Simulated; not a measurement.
**C2H4OS: rigid scan of one bond length, by script**

How does the energy of C2H4OS change as one bond is stretched? The task is a rigid scan of one bond length, for C2H4OS. SMILES: OCC=S.

Computed with an electronic-structure code, driven from Python. Level of theory: CAM-B3LYP/cc-pVDZ.

## (1) Starting point

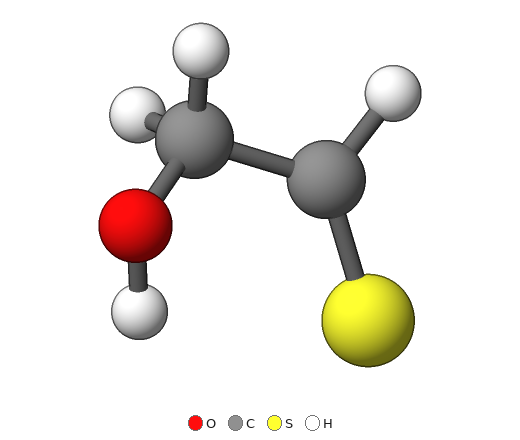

The structure that the script starts from, seen from a chosen angle (oxygen red, carbon grey, sulfur yellow, hydrogen white).

c2h4os.xyz, read by the script:

```xyz
8

O    -1.01040    0.61870    0.89900
C     0.23080    0.45400    0.36300
C     0.37000   -0.79410   -0.49080
S    -0.75430   -1.38990   -1.44430
H    -1.68340    0.54360    0.13030
H     0.92920    0.40140    1.20550
H     0.55730    1.32740   -0.23010
H     1.45290   -1.21820   -0.48850
```

## (2) The script

c2h4os_scan.py

```python
"""Potential curve of C2H4OS along one bond."""

import dft as az
import matplotlib.pyplot as plt
import numpy as np


def main() -> None:
    molecule = az.Crystal.molecule_from_extxyz("c2h4os.xyz")

    symbols = [site.symbol for site in molecule.cartesian_sites]
    start = np.array([site.position_ang for site in molecule.cartesian_sites])
    axis = (start[2] - start[1]) / np.linalg.norm(start[2] - start[1])
    moving = [2, 3, 7]
    lengths, energies = [1.29, 1.4, 1.52, 1.67, 1.9, 2.28, 2.73, 3.34], []
    for length in lengths:
        xyz = start.copy()
        xyz[moving] += (length - np.linalg.norm(start[2] - start[1])) * axis
        point = az.Crystal.molecule()
        for symbol, xyz in zip(symbols, xyz):
            point = point.atom(symbol, xyz.tolist())
        calculation = point.calculation().basis(gaussian="cc-pVDZ").functional("cam_b3lyp").scf(lower_state_search="off")
        data = calculation.run().report
        energies.append(data["free_energy_ev"])
        print(f"r = {length:6.3f} A  E = {energies[-1]:.5f} eV  <S^2> = {abs(data['mean_field']['state']['spin_squared']):.3f}")

    print("energy above the lowest point (eV):", [round(e - min(energies), 3) for e in energies])
    plt.figure(figsize=(4.5, 3))
    plt.plot(lengths, np.array(energies) - min(energies), "o-")
    plt.xlabel("bond length (A)")
    plt.ylabel("E - E(min) (eV)")
    plt.tight_layout()
    plt.savefig("scan.png", dpi=100)


if __name__ == "__main__":
    main()
```

## (3) The calls as engine input

The package turns the script's settings into the engine's input (first run):

```yaml
crystal:
  periodic: [false, false, false]
  atoms:
    - { symbol: O, position_ang: [-1.0104, 0.6187, 0.899] }
    - { symbol: C, position_ang: [0.2308, 0.454, 0.363] }
    - { symbol: C, position_ang: [0.3490468107239213, -0.6062287677049297, -0.362281084741983] }
    - { symbol: S, position_ang: [-0.7752531892760787, -1.2020287677049295, -1.3157810847419829] }
    - { symbol: H, position_ang: [-1.6834, 0.5436, 0.1303] }
    - { symbol: H, position_ang: [0.9292, 0.4014, 1.2055] }
    - { symbol: H, position_ang: [0.5573, 1.3274, -0.2301] }
    - { symbol: H, position_ang: [1.4319468107239215, -1.0303287677049295, -0.359981084741983] }
basis:
  gaussian:
    orbitals: cc-pVDZ
hamiltonian:
  xc: cam_b3lyp
scf:
  lower_state_search: "off"
```

## (4) Running it

Run with:

```bash
$ python c2h4os_scan.py
```

Output:

```text
r =  1.290 A  E = -15017.80720 eV  <S^2> = 0.000
r =  1.400 A  E = -15018.63582 eV  <S^2> = 0.000
r =  1.520 A  E = -15018.84028 eV  <S^2> = 0.000
r =  1.670 A  E = -15018.57008 eV  <S^2> = 0.000
r =  1.900 A  E = -15017.73325 eV  <S^2> = 0.000
r =  2.280 A  E = -15016.28460 eV  <S^2> = 0.000
r =  2.730 A  E = -15014.97087 eV  <S^2> = 0.000
r =  3.340 A  E = -15013.82330 eV  <S^2> = 0.000
energy above the lowest point (eV): [1.033, 0.204, 0.0, 0.27, 1.107, 2.556, 3.869, 5.017]
```

It took 14 s on 1 thread of Arm Neoverse V2, shared host; peak memory 0.24 GiB.

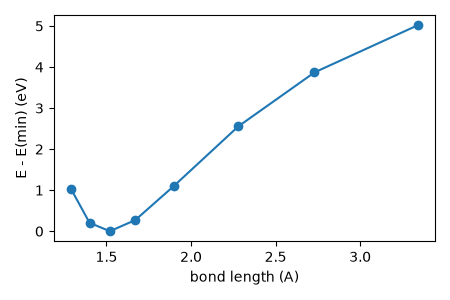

scan.png, as the script drew it.

## (5) What changed from run to run

The engine's inputs for some of the other runs:

Run 3, against run 1:

```diff
@@ -6,2 +6,2 @@
-    - { symbol: C, position_ang: [0.3490468107239213, -0.6062287677049297, -0.362281084741983] }
-    - { symbol: S, position_ang: [-0.7752531892760787, -1.2020287677049295, -1.3157810847419829] }
+    - { symbol: C, position_ang: [0.370129575426636, -0.795261803807359, -0.49159476651768536] }
+    - { symbol: S, position_ang: [-0.754170424573364, -1.391061803807359, -1.4450947665176852] }
@@ -11 +11 @@
-    - { symbol: H, position_ang: [1.4319468107239215, -1.0303287677049295, -0.359981084741983] }
+    - { symbol: H, position_ang: [1.453029575426636, -1.219361803807359, -0.48929476651768533] }
```

Run 4, against run 1:

```diff
@@ -6,2 +6,2 @@
-    - { symbol: C, position_ang: [0.3490468107239213, -0.6062287677049297, -0.362281084741983] }
-    - { symbol: S, position_ang: [-0.7752531892760787, -1.2020287677049295, -1.3157810847419829] }
+    - { symbol: C, position_ang: [0.38387920458058034, -0.9185442186567694, -0.5759297763714043] }
+    - { symbol: S, position_ang: [-0.7404207954194196, -1.5143442186567693, -1.5294297763714042] }
@@ -11 +11 @@
-    - { symbol: H, position_ang: [1.4319468107239215, -1.0303287677049295, -0.359981084741983] }
+    - { symbol: H, position_ang: [1.4667792045805803, -1.3426442186567693, -0.5736297763714042] }
```

Run 6, against run 1:

```diff
@@ -6,2 +6,2 @@
-    - { symbol: C, position_ang: [0.3490468107239213, -0.6062287677049297, -0.362281084741983] }
-    - { symbol: S, position_ang: [-0.7752531892760787, -1.2020287677049295, -1.3157810847419829] }
+    - { symbol: C, position_ang: [0.43979436313995396, -1.4198927057110384, -0.9188921497765279] }
+    - { symbol: S, position_ang: [-0.6845056368600461, -2.015692705711038, -1.8723921497765277] }
@@ -11 +11 @@
-    - { symbol: H, position_ang: [1.4319468107239215, -1.0303287677049295, -0.359981084741983] }
+    - { symbol: H, position_ang: [1.522694363139954, -1.8439927057110381, -0.9165921497765279] }
```

Lines on the test bed's own set-up are left out of the output.

## (6) The engine's runs

The 8 runs, in the order started:

```
run  distance (Å)  energy from run 3 (eV)  SCF cycles  CPU time (s)
  1          1.29                  1.0331          21           1.6
  2          1.40                  0.2045          21           1.6
  3          1.52                  0.0000          21           1.7
  4          1.67                  0.2702          22           1.7
  5          1.90                  1.1070          23           1.7
  6          2.28                  2.5557          25           1.8
  7          2.73                  3.8694          23           1.6
  8          3.34                  5.0170          27           1.6
```

## (7) Results

| quantity | value |
| --- | --- |
| runs compared | 8 |
| range of energy | 5.017 eV |
| lowest point, distance (Å) | 1.52 |

In words: The lowest point, at 1.52, lies inside the range. The ends stand 1.03 and 5.02 eV above it. The distance scanned is the script's pair 1, 2. Caveats:
- The rest of the molecule is held rigid at a force-field or estimated start geometry, and the basis set is modest; single-reference methods fail as a bond breaks.
- The orbitals are restricted, so S² is zero by construction.
- Toward dissociation an unrestricted state lies under the restricted one, by 1 to 2 eV or more.
